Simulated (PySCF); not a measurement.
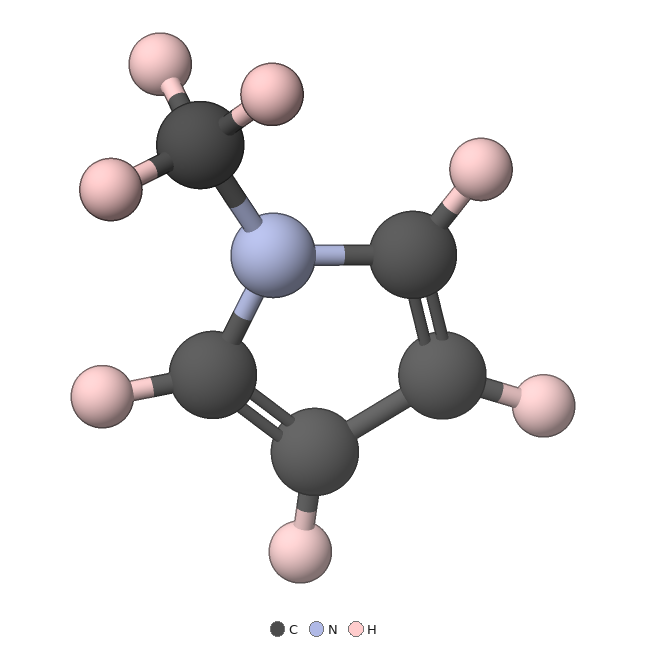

The computed structure is the end point of a GFN2-xTB optimisation. No frequency run is at hand to confirm it as a minimum. Level of theory: B3LYP/pcJ-1, gas phase (PySCF 2.14.0).

What does the calculation give?

The species is C₅H₇N (`Cn1cccc1`).
- dipole moment: 2.23 D
- HOMO energy (Kohn–Sham orbital): −5.78 eV
- LUMO energy (Kohn–Sham orbital): 0.83 eV
- HOMO–LUMO gap: 6.61 eV

The B3LYP/pcJ-1 indirect spin-spin coupling run behind this (13 atoms in its input) took 30 s of wall time on one thread (processor not recorded).
